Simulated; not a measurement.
# Al(110) / 3 layers Au(110) / Al(110): resistance against film thickness, part 2 of 3

Aim: what a thin film of another metal adds to the resistance, first Al(110) / 3 layers Au(110) / Al(110).

unnamed code; plane-wave DFT, PBEsol, PAW files; ballistic transport by layer matching (Landauer), zero bias; PAW set soft_1 (the session's first sound run).

So far, junction conductance per cell (G₀): step 2 (with 3 layers) 1.06; step 3 (18 atoms, film layers 5) 0.932.

### Step 4. With 6 layers, k-mesh 13×9×1, film layers 6

The stack now holds 6 film layers; the k-mesh follows the cell, and the energies span -0.27 to 0.27 eV.

System of this step: Al(110) / 6 layers Au(110) / Al(110). The cell holds 18 atoms: 12 Al and 6 Au. Cell: a = 2.862 Å, b = 4.048 Å, c = 25.955 Å, α = 90.0°, β = 90.0°, γ = 90.0°. It derives from Al and Au. Regions: lead, 12 atoms (12 Al); films, 6 atoms (6 Au). The structure is stacked along c, and the current runs across the ab planes.

The input, input.yaml:

```yaml
crystal:
  lattice:
    - [2.862347037, 0.0, 0.0]
    - [0.0, 4.04797, 0.0]
    - [0.0, 0.0, 25.9552691255]
  atoms:
    - { symbol: Al, position: [0.0, 0.0, 0.0275699996] }
    - { symbol: Al, position: [0.5, 0.5, 0.0827099988] }
    - { symbol: Al, position: [0.0, 0.0, 0.137849998] }
    - { symbol: Al, position: [0.5, 0.5, 0.1929899972] }
    - { symbol: Al, position: [0.0, 0.0, 0.2481299963] }
    - { symbol: Al, position: [0.5, 0.5, 0.3032699955] }
    - { symbol: Au, position: [0.0, 0.0, 0.3590333293] }
    - { symbol: Au, position: [0.5, 0.5, 0.4154199976] }
    - { symbol: Au, position: [0.0, 0.0, 0.4718066659] }
    - { symbol: Au, position: [0.5, 0.5, 0.5281933341] }
    - { symbol: Au, position: [0.0, 0.0, 0.5845800024] }
    - { symbol: Au, position: [0.5, 0.5, 0.6409666707] }
    - { symbol: Al, position: [0.0, 0.0, 0.6967300045] }
    - { symbol: Al, position: [0.5, 0.5, 0.7518700037] }
    - { symbol: Al, position: [0.0, 0.0, 0.8070100028] }
    - { symbol: Al, position: [0.5, 0.5, 0.862150002] }
    - { symbol: Al, position: [0.0, 0.0, 0.9172900012] }
    - { symbol: Al, position: [0.5, 0.5, 0.9724300004] }
kpoints:
  mp_grid: { grid: [13, 9, 1] }
hamiltonian:
  xc: pbesol
  pseudopotentials: { kind: paw, paw: { folder: soft_1 }, xc_functional: pbe }
scf:
  occupations: { method: fermi_dirac, width: 0.1 }
output:
  transmission:
    leads: [[0, 1]]
    kmesh: [26, 18]
    e_range: [-0.27, 0.27]
    de: 0.036
  write_potential: true
  write_density: true
  volumetric_format: npy
```

Started as:

```console
dft run input.yaml --threads 4 --pin off --max-ram 8192MiB --backend cpu --events-out ev --progress --plain --runs-dir out
```

Numbers of over 12 decimals in the logs are rounded to 6 here.

The log of the run:

```text
[...]
Crystal: 18 atoms, lattice volume = 300.736 Å³
Basis set: ecut = 420 eV, 5871 PW (Γ)
Bands: 93, of which v1, the nominal top of the filled ones, is band 75 counted from 1 (74 counted from 0)
Symmetry: 8 space group operations
[...]
k-points: 35 of 117
[...]
--- Transmission ---
  basis      : 101 plane waves across, 33 finite elements along
  points     : 140, standing for a mesh of 26 x 18
[...]
filled         : 23.4 meV under the level at which it is neutral
    channels       : 2.185897e0 a spin
[...]
slowest decay  : 0.0081 /Å at (0.5000, 0.3333)
  junction   : crystal 0 to crystal 0, 0.00 to 23.09 Å
    transmission   : 8.967986e-1 a spin
[...]
resistance     : 9.8627e-4 Ω µm² beyond half of each lead's own
[key lines of the parts left out:]
SCF converged after 12 iterations
Free energy (F): -84348.583289 eV
Fermi energy:    12.202611 eV
```

The job ended after 2.9 min (4 threads of Arm Neoverse V2, shared host; peak memory 1.3 GiB).

Numbers from this step:

- free energy: -84348.5833 eV
- energy at zero smearing: -84348.4854 eV
- Fermi energy: 12.20 eV
- step of the lead's potential: 17.3 meV
- estimated errors of the lead's conductance: 0, 7, 0.2 % (band edges, k-mesh, distance from neutral)
- lead conductance per cell: 2.174 G₀
- conductance of the junction: 5.97e14 S/m²
- junction conductance per cell: 0.8932 G₀
- estimated errors of the junction's conductance: 0, 0.1, 7.9, 4.8, 0.5 % (energy step, band edges, k-mesh, leads' steps, distance from neutral)
- area resistance that the stack adds (contact term taken off, spin by spin): 0.9863 fΩ m²

Per spin. Transmission, zone mean against energy, zero at the Fermi level:

| energy (eV) | transmission, zone mean |
| --- | --- |
| -0.270 | 0.877 |
| -0.234 | 0.858 |
| -0.198 | 0.857 |
| -0.162 | 0.845 |
| -0.126 | 0.847 |
| -0.090 | 0.870 |
| -0.054 | 0.885 |
| -0.018 | 0.893 |
| 0.018 | 0.897 |
| 0.054 | 0.903 |
| 0.090 | 0.909 |
| 0.126 | 0.924 |
| 0.162 | 0.923 |
| 0.198 | 0.924 |
| 0.234 | 0.943 |
| 0.270 | 0.932 |

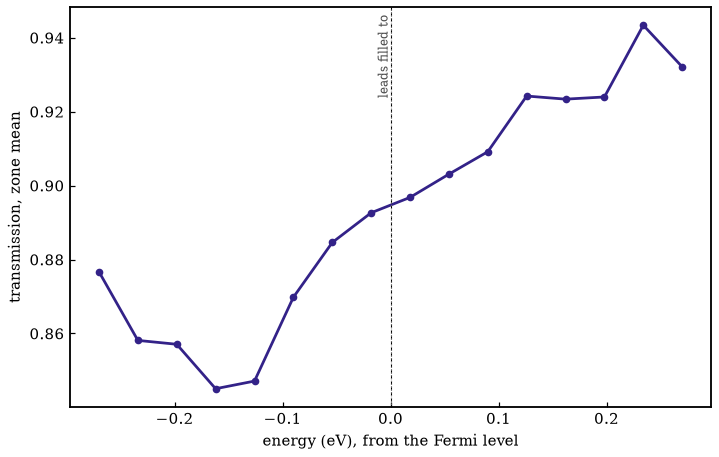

Transmission, zone mean, plotted against energy.

The conductance of the junction is 6.0e14 S/m², 4.1 % under the 6.2e14 S/m² of the last finished run, within the error estimates, leads' steps apart, of 7.1 and 7.9 %.

### Step 5. With 8 layers, k-mesh 13×9×1, film layers 8

The stack now holds 8 film layers; the k-mesh follows the cell, and the energies span -0.27 to 0.27 eV.

System of this step: Al(110) / 8 layers Au(110) / Al(110). The cell holds 20 atoms: 12 Al and 8 Au. Its edges and angles: a = 2.862 Å, b = 4.048 Å, c = 28.882 Å, α = 90.0°, β = 90.0°, γ = 90.0°. It derives from Al and Au. Regions: lead, 12 atoms (12 Al); films, 8 atoms (8 Au). The structure is stacked along c, and the current runs across the ab planes.

input.yaml, the sections that differ from step 4:

```yaml
crystal:
  lattice:
    - [2.862347037, 0.0, 0.0]
    - [0.0, 4.04797, 0.0]
    - [0.0, 0.0, 28.8823314265]
  atoms:
    - { symbol: Al, position: [0.0, 0.0, 0.0247759348] }
    - { symbol: Al, position: [0.5, 0.5, 0.0743278043] }
    - { symbol: Al, position: [0.0, 0.0, 0.1238796738] }
    - { symbol: Al, position: [0.5, 0.5, 0.1734315433] }
    - { symbol: Al, position: [0.0, 0.0, 0.2229834129] }
    - { symbol: Al, position: [0.5, 0.5, 0.2725352824] }
    - { symbol: Au, position: [0.0, 0.0, 0.322647315] }
    - { symbol: Au, position: [0.5, 0.5, 0.3733195107] }
    - { symbol: Au, position: [0.0, 0.0, 0.4239917064] }
    - { symbol: Au, position: [0.5, 0.5, 0.4746639021] }
    - { symbol: Au, position: [0.0, 0.0, 0.5253360979] }
    - { symbol: Au, position: [0.5, 0.5, 0.5760082936] }
    - { symbol: Au, position: [0.0, 0.0, 0.6266804893] }
    - { symbol: Au, position: [0.5, 0.5, 0.677352685] }
    - { symbol: Al, position: [0.0, 0.0, 0.7274647176] }
    - { symbol: Al, position: [0.5, 0.5, 0.7770165871] }
    - { symbol: Al, position: [0.0, 0.0, 0.8265684567] }
    - { symbol: Al, position: [0.5, 0.5, 0.8761203262] }
    - { symbol: Al, position: [0.0, 0.0, 0.9256721957] }
    - { symbol: Al, position: [0.5, 0.5, 0.9752240652] }
# kpoints, hamiltonian, scf, output: as in step 4
```

The log of the run:

```text
[...]
Crystal: 20 atoms, lattice volume = 334.651 Å³
Basis set: ecut = 420 eV, 6553 PW (Γ)
Bands: 114, of which v1, the nominal top of the filled ones, is band 94 counted from 1 (93 counted from 0)
Symmetry: 8 space group operations
[...]
k-points: 35 of 117
[...]
--- Transmission ---
  basis      : 101 plane waves across, 37 finite elements along
  points     : 140, standing for a mesh of 26 x 18
[...]
filled         : 0.9 meV under the level at which it is neutral
    channels       : 2.168803e0 a spin
[...]
slowest decay  : 0.0153 /Å at (0.5000, 0.3333)
  junction   : crystal 0 to crystal 0, -0.00 to 26.02 Å
    transmission   : 8.678583e-1 a spin
[...]
resistance     : 1.0421e-3 Ω µm² beyond half of each lead's own
[key lines of the parts left out:]
SCF converged after 12 iterations
Free energy (F): -110366.199383 eV
Fermi energy:    13.071320 eV
```

The job ended after 3.4 min (4 threads; peak memory 1.5 GiB).

This step gave:

| Property | Result |
| --- | --- |
| free energy | -110366.1994 eV |
| energy at zero smearing | -110366.0734 eV |
| Fermi energy | 13.07 eV |
| step of the lead's potential | 14.4 meV |
| ballistic conductance of the lead | 1.46e15 S/m² |
| estimated errors of the lead's conductance | 0, 7, 0 % (band edges, k-mesh, distance from neutral) |
| lead conductance per cell | 2.178 G₀ |
| conductance of the junction | 5.78e14 S/m² |
| junction conductance per cell | 0.8650 G₀ |
| estimated errors of the junction's conductance | 0, 0.1, 7.1, 97.7, 0 % (energy step, band edges, k-mesh, leads' steps, distance from neutral) |
| area resistance that the stack adds (contact term taken off, spin by spin) | 1.042 fΩ m² |

Per spin. Transmission, zone mean against energy, zero at the Fermi level:

| energy (eV) | transmission, zone mean |
| --- | --- |
| -0.270 | 0.829 |
| -0.234 | 0.824 |
| -0.198 | 0.814 |
| -0.162 | 0.815 |
| -0.126 | 0.809 |
| -0.090 | 0.820 |
| -0.054 | 0.850 |
| -0.018 | 0.875 |
| 0.018 | 0.868 |
| 0.054 | 0.868 |
| 0.090 | 0.882 |
| 0.126 | 0.896 |
| 0.162 | 0.896 |
| 0.198 | 0.923 |
| 0.234 | 0.940 |
| 0.270 | 0.941 |

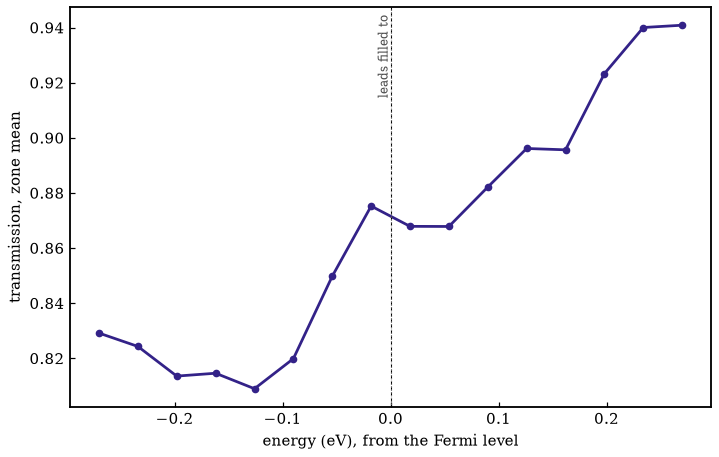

Transmission, zone mean, plotted against energy.

The conductance of the junction is 5.8e14 S/m², 3.2 % under the 6.0e14 S/m² of the last finished run, within the error estimates, leads' steps apart, of 7.9 and 7.1 %. The estimate from the leads' steps, 98 %, is larger still.

### Step 6. With 10 layers, k-mesh 13×9×1, film layers 10

The stack now holds 10 film layers; the k-mesh follows the cell, and the energies span -0.27 to 0.27 eV.

System of this step: Al(110) / 10 layers Au(110) / Al(110). The cell holds 22 atoms: 12 Al and 10 Au. Its edges and angles: a = 2.862 Å, b = 4.048 Å, c = 31.809 Å, α = 90.0°, β = 90.0°, γ = 90.0°. It derives from Al and Au. Regions: lead, 12 atoms (12 Al); films, 10 atoms (10 Au). The structure is stacked along c, and the current runs across the ab planes.

input.yaml, the sections that differ from step 5:

```yaml
crystal:
  lattice:
    - [2.862347037, 0.0, 0.0]
    - [0.0, 4.04797, 0.0]
    - [0.0, 0.0, 31.8093937276]
  atoms:
    - { symbol: Al, position: [0.0, 0.0, 0.0224960829] }
    - { symbol: Al, position: [0.5, 0.5, 0.0674882488] }
    - { symbol: Al, position: [0.0, 0.0, 0.1124804147] }
    - { symbol: Al, position: [0.5, 0.5, 0.1574725805] }
    - { symbol: Al, position: [0.0, 0.0, 0.2024647464] }
    - { symbol: Al, position: [0.5, 0.5, 0.2474569122] }
    - { symbol: Au, position: [0.0, 0.0, 0.2929576956] }
    - { symbol: Au, position: [0.5, 0.5, 0.3389670966] }
    - { symbol: Au, position: [0.0, 0.0, 0.3849764976] }
    - { symbol: Au, position: [0.5, 0.5, 0.4309858985] }
    - { symbol: Au, position: [0.0, 0.0, 0.4769952995] }
    - { symbol: Au, position: [0.5, 0.5, 0.5230047005] }
    - { symbol: Au, position: [0.0, 0.0, 0.5690141015] }
    - { symbol: Au, position: [0.5, 0.5, 0.6150235024] }
    - { symbol: Au, position: [0.0, 0.0, 0.6610329034] }
    - { symbol: Au, position: [0.5, 0.5, 0.7070423044] }
    - { symbol: Al, position: [0.0, 0.0, 0.7525430878] }
    - { symbol: Al, position: [0.5, 0.5, 0.7975352536] }
    - { symbol: Al, position: [0.0, 0.0, 0.8425274195] }
    - { symbol: Al, position: [0.5, 0.5, 0.8875195853] }
    - { symbol: Al, position: [0.0, 0.0, 0.9325117512] }
    - { symbol: Al, position: [0.5, 0.5, 0.9775039171] }
# kpoints, hamiltonian, scf, output: as in step 5
```

The log of the run:

```text
[...]
Crystal: 22 atoms, lattice volume = 368.566 Å³
Basis set: ecut = 420 eV, 7243 PW (Γ)
Bands: 136, of which v1, the nominal top of the filled ones, is band 113 counted from 1 (112 counted from 0)
Symmetry: 8 space group operations
[...]
k-points: 35 of 117
[...]
--- Transmission ---
  basis      : 101 plane waves across, 43 finite elements along
  points     : 140, standing for a mesh of 26 x 18
[...]
filled         : 22.8 meV under the level at which it is neutral
    channels       : 2.185897e0 a spin
[...]
slowest decay  : 0.0081 /Å at (0.5000, 0.3333)
  junction   : crystal 0 to crystal 0, 0.00 to 28.95 Å
    transmission   : 8.693466e-1 a spin
[...]
resistance     : 1.0570e-3 Ω µm² beyond half of each lead's own
[key lines of the parts left out:]
SCF converged after 12 iterations
Free energy (F): -136383.961791 eV
Fermi energy:    13.728590 eV
```

The job ended after 3.7 min (4 threads; peak memory 1.9 GiB; 14 min of CPU time).

Numbers from this step:

| Quantity | Value |
| --- | --- |
| free energy | -136383.9618 eV |
| energy at zero smearing | -136383.8415 eV |
| Fermi energy | 13.73 eV |
| step of the lead's potential | 14.9 meV |
| ballistic conductance of the lead | 1.45e15 S/m² |
| estimated errors of the lead's conductance | 0, 7, 0.2 % (band edges, k-mesh, distance from neutral) |
| lead conductance per cell | 2.174 G₀ |
| conductance of the junction | 5.73e14 S/m² |
| junction conductance per cell | 0.8571 G₀ |
| estimated errors of the junction's conductance | 0.2, 0.1, 8, 5.9, 0.7 % (energy step, band edges, k-mesh, leads' steps, distance from neutral) |
| area resistance that the stack adds (contact term taken off, spin by spin) | 1.057 fΩ m² |

Per spin. Table of transmission, zone mean by energy, zero at the Fermi level:

| energy (eV) | transmission, zone mean |
| --- | --- |
| -0.270 | 0.805 |
| -0.234 | 0.795 |
| -0.198 | 0.798 |
| -0.162 | 0.801 |
| -0.126 | 0.795 |
| -0.090 | 0.824 |
| -0.054 | 0.836 |
| -0.018 | 0.853 |
| 0.018 | 0.869 |
| 0.054 | 0.869 |
| 0.090 | 0.879 |
| 0.126 | 0.891 |
| 0.162 | 0.881 |
| 0.198 | 0.882 |
| 0.234 | 0.917 |
| 0.270 | 0.922 |

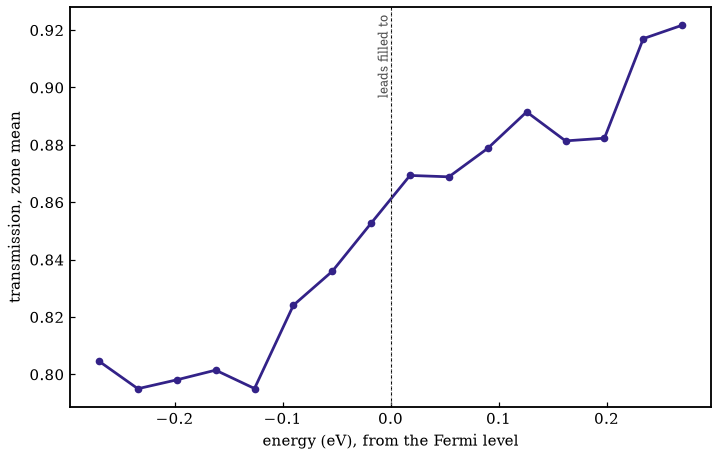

Transmission, zone mean against energy.

The conductance of the junction is 5.7e14 S/m², 0.92 % under the 5.8e14 S/m² of the last finished run, within the error estimates, leads' steps apart, of 7.1 and 8 %.

### Step 7. The ladder

Times are for 4 threads of Arm Neoverse V2, shared host. The runs compared:

| no. | film layers | area resistance that the stack adds (contact term taken off, spin by spin) (fΩ m²) | conductance of the junction (S/m²) | time | memory (GiB) |
| --- | --- | --- | --- | --- | --- |
| 1 | 3 | 0.7183 | 7.12e14 | 5.3 min | 1.2 |
| 2 | 5 | 0.9173 | 6.23e14 | 2.8 min | 1.2 |
| 3 | 6 | 0.9863 | 5.97e14 | 2.9 min | 1.3 |
| 4 | 8 | 1.042 | 5.78e14 | 3.4 min | 1.5 |
| 5 | 10 | 1.057 | 5.73e14 | 3.7 min | 1.9 |

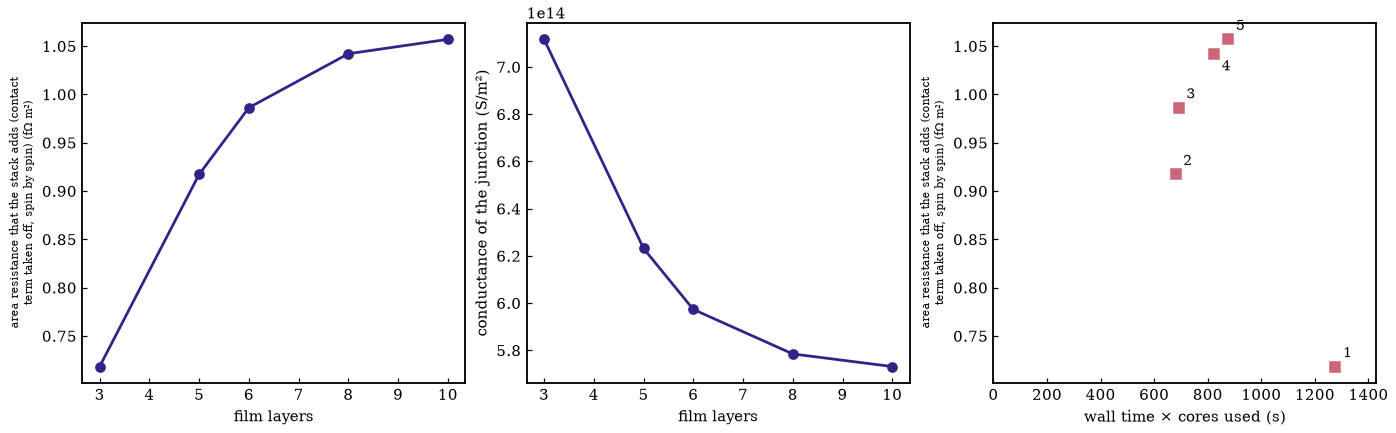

The series as plots; the last panel sets the first result against cost, with the runs numbered as in the table.

[end of part 2 of 3]

[Logs are printed without paths, hosts, clocks, repeated set-up lines and the standing remarks that a program may print on its own settings, such as how far it seeks lower states.]

[Hosts, paths, dates, database ids (printed as entryN), source tags and the programs' standing remarks are cut or masked in the printed files.]
